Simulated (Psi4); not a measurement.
## Single-point calculation of C₂H₃AlF₂

System: C₂H₃AlF₂, SMILES FC=[C](F)[AlH2].
Method: HF/def2-TZVPP, RHF (Psi4 1.11).

The geometry comes from this level: PBE0-D4/def2-TZVP.

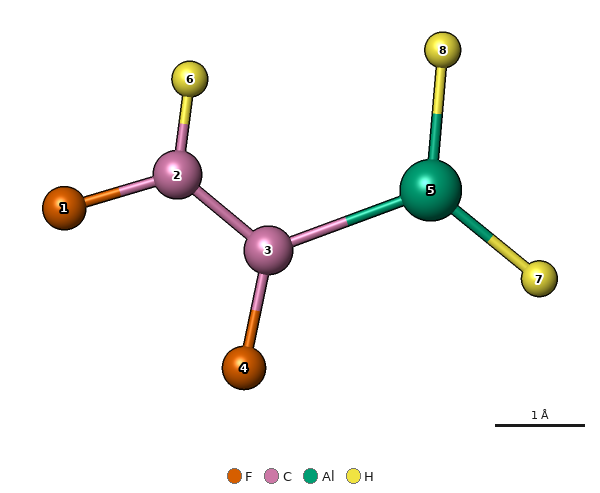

*The structure (ball-and-stick view, seen at a tilt; atoms are numbered from 1 in the order of the input). Sticks mark near contacts.*

Bond lengths as drawn: Al–C 1.95 Å, Al–H 1.58 Å, C–C 1.33 Å, C–F 1.33 to 1.35 Å and C–H 1.08 Å.

The input (calc.py)
```python
import psi4

psi4.set_memory(1600000000)
psi4.set_num_threads(1)
psi4.set_output_file('psi4.out', False)

molecule = psi4.geometry("""
0 1
F      1.088600     0.513900     2.296300
C      0.446900     0.568000     1.135400
C      0.323400    -0.469100     0.305100
F      0.885200    -1.642500     0.668900
Al    -0.643600    -0.264900    -1.373600
H      0.024100     1.541200     0.913900
H     -0.796800    -1.483700    -2.365800
H     -1.235600     1.179700    -1.636200
symmetry c1
""")

psi4.set_options({
    'basis': 'def2-TZVPP',
    'reference': 'rhf',
    'scf_type': 'df',
    'basis_guess': True,
})

E = psi4.energy("hf")
print('E =', round(E, 9))
```

Launched with:
```bash
python calc.py
```

What the program printed
```
Psi4 1.11 release

  //>>>>>>>>>>>>>>>>>>>>>>>>>>>>>>>>>>>//
  //    Guess SCF, def2-sv_p_ Basis    //
  //<<<<<<<<<<<<<<<<<<<<<<<<<<<<<<<<<<<//

   => Loading Basis Set <=

    Name: DEF2-SV_P_
    Role: ORBITAL
    Keyword: BASIS

         ---------------------------------------------------------
                           SCF Castup computation
         ---------------------------------------------------------
                                   SCF
                              RHF Reference
                        1 Threads,   1525 MiB Core
         ---------------------------------------------------------

  ==> Geometry <==

    Molecular point group: c1
    Full point group: C1

    Geometry (in Angstrom), charge = 0, multiplicity = 1:

       Center              X                  Y                   Z               Mass
    ------------   -----------------  -----------------  -----------------  -----------------
         F            0.791287240680     0.798191400429     1.932764156158    18.998403162730
         C            0.149587240680     0.852291400429     0.771864156158    12.000000000000
         C            0.026087240680    -0.184808599571    -0.058435843842    12.000000000000
         F            0.587887240680    -1.358208599571     0.305364156158    18.998403162730
         AL          -0.940912759320     0.019391400429    -1.737135843842    26.981538530000
         H           -0.273212759320     1.825491400429     0.550364156158     1.007825032230
         H           -1.094112759320    -1.199408599571    -2.729335843842     1.007825032230
         H           -1.532912759320     1.463991400429    -1.999735843842     1.007825032230

  Running in c1 symmetry.

  Rotational constants: A =      0.26459  B =      0.07697  C =      0.05963 [cm^-1]
  Rotational constants: A =   7932.28036  B =   2307.50452  C =   1787.51537 [MHz]
  Nuclear repulsion =  197.251836617925107

  Charge       = 0
  Multiplicity = 1
  Electrons    = 46
  Nalpha       = 23
  Nbeta        = 23

  ==> Algorithm <==

  SCF Algorithm Type is DF.
  DIIS enabled.
  MOM disabled.
  Fractional occupation disabled.
  Guess Type is SAD.
  Energy threshold   = 1.00e-06
  Density threshold  = 1.00e-06
  Integral threshold = 1.00e-12

  ==> Primary Basis <==

  Basis Set: DEF2-SV_P_
    Blend: DEF2-SV_P_
    Number of shells: 38
    Number of basis functions: 80
    Number of Cartesian functions: 85
    Spherical Harmonics?: true
    Max angular momentum: 2

   => Loading Basis Set <=

    Name: (DEF2-SV_P_ AUX)
    Role: JKFIT
    Keyword: DF_BASIS_SCF

  ==> Integral Setup <==

  DFHelper Memory: AOs need 0.026 GiB; user supplied 1.118 GiB.
  SCF_SUBTYPE=INCORE selected. In-core MEM_DF algorithm will be used.
  Using in-core AOs.

  ==> MemDFJK: Density-Fitted J/K Matrices <==

    J tasked:                   Yes
    K tasked:                   Yes
    wK tasked:                   No
    Memory [MiB]:              1144
    Algorithm:                 Core
    Schwarz Cutoff:           1E-12
    Mask sparsity (%):       2.9375
    Fitting Condition:        1E-10

   => Auxiliary Basis Set <=

  Basis Set: (DEF2-SV_P_ AUX)
    Blend: DEF2-UNIVERSAL-JKFIT
    Number of shells: 156
    Number of basis functions: 486
    Number of Cartesian functions: 579
    Spherical Harmonics?: true
    Max angular momentum: 4

  Minimum eigenvalue in the overlap matrix is 2.9598396838E-03.
  Reciprocal condition number of the overlap matrix is 6.1266189457E-04.
    Using symmetric orthogonalization.

  ==> Pre-Iterations <==

  SCF Guess: Superposition of Atomic Densities via on-the-fly atomic UHF (no occupation information).

   -------------------------
    Irrep   Nso     Nmo
   -------------------------
     A         80      80
   -------------------------
    Total      80      80
   -------------------------

  ==> Iterations <==

                           Total Energy        Delta E     RMS |[F,P]|

   @DF-RHF iter SAD:  -516.95172112922410   -5.16952e+02   0.00000e+00
   @DF-RHF iter   1:  -517.86593679662644   -9.14216e-01   3.76412e-03 ADIIS/DIIS
   @DF-RHF iter   2:  -517.90885266060570   -4.29159e-02   1.46716e-03 ADIIS/DIIS
   @DF-RHF iter   3:  -517.91430427796524   -5.45162e-03   4.80192e-04 ADIIS/DIIS
   @DF-RHF iter   4:  -517.91510787730033   -8.03599e-04   9.45624e-05 DIIS
   @DF-RHF iter   5:  -517.91516123323095   -5.33559e-05   2.74748e-05 DIIS
   @DF-RHF iter   6:  -517.91516537060488   -4.13737e-06   1.06598e-05 DIIS
   @DF-RHF iter   7:  -517.91516621986909   -8.49264e-07   3.29619e-06 DIIS
   @DF-RHF iter   8:  -517.91516627873375   -5.88647e-08   9.25154e-07 DIIS
  Energy and wave function converged.

  ==> Post-Iterations <==

    Orbital Energies [Eh]
    ---------------------

    Doubly Occupied:

       1A    -58.467512     2A    -26.311839     3A    -26.289936
       4A    -11.342483     5A    -11.303578     6A     -4.905437
       7A     -3.224116     8A     -3.221028     9A     -3.220878
      10A     -1.619203    11A     -1.586542    12A     -1.042148
      13A     -0.836792    14A     -0.761208    15A     -0.746413
      16A     -0.709613    17A     -0.677743    18A     -0.675866
      19A     -0.598396    20A     -0.570907    21A     -0.465465
      22A     -0.450002    23A     -0.384316

    Virtual:

      24A      0.032051    25A      0.126836    26A      0.142799
      27A      0.173257    28A      0.180263    29A      0.217556
      30A      0.242812    31A      0.313348    32A      0.397556
      33A      0.456928    34A      0.468133    35A      0.525289
      36A      0.541559    37A      0.575227    38A      0.617760
      39A      0.631557    40A      0.642279    41A      0.672315
      42A      0.715076    43A      0.767232    44A      0.812721
      45A      0.832684    46A      0.856960    47A      0.874147
      48A      0.920912    49A      1.030813    50A      1.073254
      51A      1.112712    52A      1.137882    53A      1.430120
      54A      1.468077    55A      1.564303    56A      1.573110
      57A      1.665161    58A      1.713389    59A      1.740444
      60A      1.851358    61A      2.005663    62A      2.112907
      63A      2.114030    64A      2.161237    65A      2.249349
      66A      2.279518    67A      2.442927    68A      2.583821
      69A      2.750701    70A      2.958146    71A      3.443843
      72A      3.454919    73A      3.468520    74A      3.505567
      75A      3.666925    76A      3.703271    77A      3.761361
      78A      3.897398    79A      4.193724    80A      4.319686

    Final Occupation by Irrep:
              A
    DOCC [    23 ]
    NA   [    23 ]
    NB   [    23 ]

  @DF-RHF Final Energy:  -517.91516627873375

   => Energetics <=

    Nuclear Repulsion Energy =            197.2518366179251075
    One-Electron Energy =               -1111.5109201275815849
    Two-Electron Energy =                 396.3439172309227274
    Total Energy =                       -517.9151662787337500

Computation Completed

  //>>>>>>>>>>>>>>>>>>>>>>>>>>>>>>>>>>>//
  //                 HF                //
  //<<<<<<<<<<<<<<<<<<<<<<<<<<<<<<<<<<<//

   => Loading Basis Set <=

    Name: DEF2-TZVPP
    Role: ORBITAL
    Keyword: BASIS

         ---------------------------------------------------------
                                   SCF
                              RHF Reference
                        1 Threads,   1525 MiB Core
         ---------------------------------------------------------

  ==> Geometry <==

    Molecular point group: c1
    Full point group: C1

    Geometry (in Angstrom), charge = 0, multiplicity = 1:

       Center              X                  Y                   Z               Mass
    ------------   -----------------  -----------------  -----------------  -----------------
         F            0.791287240680     0.798191400429     1.932764156158    18.998403162730
         C            0.149587240680     0.852291400429     0.771864156158    12.000000000000
         C            0.026087240680    -0.184808599571    -0.058435843842    12.000000000000
         F            0.587887240680    -1.358208599571     0.305364156158    18.998403162730
         AL          -0.940912759320     0.019391400429    -1.737135843842    26.981538530000
         H           -0.273212759320     1.825491400429     0.550364156158     1.007825032230
         H           -1.094112759320    -1.199408599571    -2.729335843842     1.007825032230
         H           -1.532912759320     1.463991400429    -1.999735843842     1.007825032230

  Running in c1 symmetry.

  Rotational constants: A =      0.26459  B =      0.07697  C =      0.05963 [cm^-1]
  Rotational constants: A =   7932.28036  B =   2307.50452  C =   1787.51537 [MHz]
  Nuclear repulsion =  197.251836617925107

  Charge       = 0
  Multiplicity = 1
  Electrons    = 46
  Nalpha       = 23
  Nbeta        = 23

  ==> Algorithm <==

  SCF Algorithm Type is DF.
  DIIS enabled.
  MOM disabled.
  Fractional occupation disabled.
  Guess Type is SAD.
  Energy threshold   = 1.00e-06
  Density threshold  = 1.00e-06
  Integral threshold = 1.00e-12

  ==> Primary Basis <==

  Basis Set: DEF2-TZVPP
    Blend: DEF2-TZVPP
    Number of shells: 76
    Number of basis functions: 208
    Number of Cartesian functions: 237
    Spherical Harmonics?: true
    Max angular momentum: 3

   => Loading Basis Set <=

    Name: (DEF2-TZVPP AUX)
    Role: JKFIT
    Keyword: DF_BASIS_SCF

  Computing basis projection from DEF2-SV_P_ to DEF2-TZVPP

  ==> Integral Setup <==

  DFHelper Memory: AOs need 0.155 GiB; user supplied 1.118 GiB.
  SCF_SUBTYPE=INCORE selected. In-core MEM_DF algorithm will be used.
  Using in-core AOs.

  ==> MemDFJK: Density-Fitted J/K Matrices <==

    J tasked:                   Yes
    K tasked:                   Yes
    wK tasked:                   No
    Memory [MiB]:              1144
    Algorithm:                 Core
    Schwarz Cutoff:           1E-12
    Mask sparsity (%):       8.0899
    Fitting Condition:        1E-10

   => Auxiliary Basis Set <=

  Basis Set: (DEF2-TZVPP AUX)
    Blend: DEF2-UNIVERSAL-JKFIT
    Number of shells: 156
    Number of basis functions: 486
    Number of Cartesian functions: 579
    Spherical Harmonics?: true
    Max angular momentum: 4

  Minimum eigenvalue in the overlap matrix is 1.4543578026E-04.
  Reciprocal condition number of the overlap matrix is 2.0405983538E-05.
    Using symmetric orthogonalization.

  ==> Pre-Iterations <==

  SCF Guess: Orbitals guess was supplied from a previous computation.

   -------------------------
    Irrep   Nso     Nmo
   -------------------------
     A        208     208
   -------------------------
    Total     208     208
   -------------------------

  ==> Iterations <==

                           Total Energy        Delta E     RMS |[F,P]|

   @DF-RHF iter   0:  -518.17900166726531   -5.18179e+02   1.22604e-02
   @DF-RHF iter   1:  -518.34756935834741   -1.68568e-01   3.22119e-04 ADIIS/DIIS
   @DF-RHF iter   2:  -518.34860434208008   -1.03498e-03   4.49218e-05 DIIS
   @DF-RHF iter   3:  -518.34867315409235   -6.88120e-05   1.43097e-05 DIIS
   @DF-RHF iter   4:  -518.34868054004517   -7.38595e-06   5.26477e-06 DIIS
   @DF-RHF iter   5:  -518.34868185378161   -1.31374e-06   1.59800e-06 DIIS
   @DF-RHF iter   6:  -518.34868195798140   -1.04200e-07   7.62043e-07 DIIS
  Energy and wave function converged.

  ==> Post-Iterations <==

    Orbital Energies [Eh]
    ---------------------

    Doubly Occupied:

       1A    -58.485670     2A    -26.321935     3A    -26.300886
       4A    -11.338337     5A    -11.301898     6A     -4.902542
       7A     -3.217956     8A     -3.215552     9A     -3.215388
      10A     -1.645575    11A     -1.615027    12A     -1.051096
      13A     -0.843097    14A     -0.761133    15A     -0.746884
      16A     -0.711535    17A     -0.680448    18A     -0.678673
      19A     -0.597389    20A     -0.571066    21A     -0.463817
      22A     -0.448215    23A     -0.384182

    Virtual:

      24A      0.030626    25A      0.108163    26A      0.127573
      27A      0.151021    28A      0.154764    29A      0.179689
      30A      0.211065    31A      0.238612    32A      0.252032
      33A      0.261280    34A      0.294829    35A      0.296643
      36A      0.344385    37A      0.348674    38A      0.367788
      39A      0.383443    40A      0.396274    41A      0.408903
      42A      0.440428    43A      0.444326    44A      0.480963
      45A      0.494586    46A      0.519181    47A      0.565992
      48A      0.579222    49A      0.641497    50A      0.663071
      51A      0.694390    52A      0.705042    53A      0.740807
      54A      0.743121    55A      0.781393    56A      0.808631
      57A      0.823701    58A      0.848268    59A      0.856084
      60A      0.856149    61A      0.878335    62A      0.901653
      63A      0.907695    64A      0.932452    65A      0.964364
      66A      0.975759    67A      1.026253    68A      1.035359
      69A      1.040398    70A      1.065322    71A      1.110759
      72A      1.152036    73A      1.173844    74A      1.186078
      75A      1.188293    76A      1.197669    77A      1.237956
      78A      1.266514    79A      1.280711    80A      1.300742
      81A      1.331865    82A      1.386950    83A      1.451949
      84A      1.466054    85A      1.510151    86A      1.549139
      87A      1.612474    88A      1.628690    89A      1.697316
      90A      1.719240    91A      1.720244    92A      1.740065
      93A      1.913940    94A      1.948746    95A      2.045462
      96A      2.177497    97A      2.181725    98A      2.212127
      99A      2.283473   100A      2.306295   101A      2.343385
     102A      2.413607   103A      2.427641   104A      2.435836
     105A      2.537309   106A      2.582803   107A      2.645616
     108A      2.647902   109A      2.723227   110A      2.792805
     111A      2.817577   112A      2.902878   113A      2.933155
     114A      2.959029   115A      3.014986   116A      3.051465
     117A      3.089620   118A      3.177709   119A      3.184868
     120A      3.299323   121A      3.337180   122A      3.373996
     123A      3.380007   124A      3.401808   125A      3.430801
     126A      3.431359   127A      3.469114   128A      3.509243
     129A      3.509644   130A      3.553849   131A      3.578517
     132A      3.585346   133A      3.601229   134A      3.601250
     135A      3.635391   136A      3.648039   137A      3.660727
     138A      3.689835   139A      3.706475   140A      3.731078
     141A      3.781601   142A      3.821508   143A      3.863326
     144A      3.889863   145A      3.918901   146A      3.962558
     147A      3.985606   148A      4.004213   149A      4.011897
     150A      4.037496   151A      4.098930   152A      4.231241
     153A      4.240863   154A      4.247348   155A      4.270294
     156A      4.282465   157A      4.313061   158A      4.340780
     159A      4.410137   160A      4.424639   161A      4.463372
     162A      4.485659   163A      4.520236   164A      4.560712
     165A      4.642804   166A      4.719152   167A      4.739396
     168A      4.866794   169A      4.923186   170A      5.063903
     171A      5.104227   172A      5.394582   173A      5.418612
     174A      5.569743   175A      5.737394   176A      6.018230
     177A      7.389124   178A      7.393090   179A      7.404395
     180A      7.411318   181A      7.470783   182A      7.515058
     183A      7.546211   184A      7.591604   185A      7.706868
     186A      7.820456   187A      7.833336   188A      7.904209
     189A      7.971190   190A      8.255581   191A      8.930551
     192A      8.978748   193A      9.003504   194A      9.106071
     195A      9.167438   196A      9.326103   197A      9.415795
     198A      9.442090   199A      9.575168   200A      9.584743
     201A      9.680088   202A      9.882193   203A     10.253106
     204A     10.321341   205A     23.506820   206A     24.257519
     207A     58.935256   208A     59.226568

    Final Occupation by Irrep:
              A
    DOCC [    23 ]
    NA   [    23 ]
    NB   [    23 ]

  @DF-RHF Final Energy:  -518.34868195798140

   => Energetics <=

    Nuclear Repulsion Energy =            197.2518366179251075
    One-Electron Energy =               -1112.2048565023901574
    Two-Electron Energy =                 396.6043379264835949
    Total Energy =                       -518.3486819579813982

Computation Completed

Properties will be evaluated at   0.000000,   0.000000,   0.000000 [a0]

Properties computed using the SCF density matrix

 Multipole Moments:

 ------------------------------------------------------------------------------------
     Multipole            Electronic (a.u.)      Nuclear  (a.u.)        Total (a.u.)
 ------------------------------------------------------------------------------------

 L = 1.  Multiply by 2.5417464519 to convert [e a0] to [Debye]
 Dipole X            :          2.6555065           -3.1473142           -0.4918077
 Dipole Y            :         -1.8867215            2.4696914            0.5829700
 Dipole Z            :          3.8422903           -4.4177050           -0.5754147
 Magnitude           :                                                    0.9554218

 ------------------------------------------------------------------------------------

	total time  =          4 seconds =       0.07 minutes
```

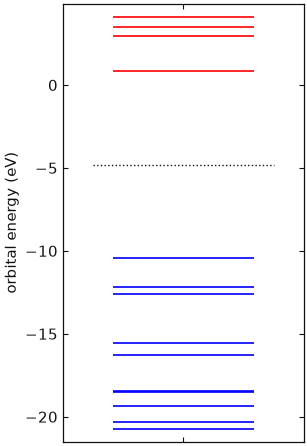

*Orbital energies near the frontier; the dotted line parts filled from empty levels, and levels within 0.02 eV of each other stand side by side.*

Highest filled −10.45 eV, lowest empty 0.83 eV, 11.28 eV apart.

Key numbers

```csv
quantity,value
outcome,converged
total energy,−518.348682 hartree
basis functions,208
HOMO,−10.45 eV
LUMO,0.83 eV
dipole moment,2.43 D
hardware,"1 thread of AMD EPYC (Zen 3), 16 GiB of memory available, shared host"
wall time,5.4 s
peak memory,0.42 GiB
```
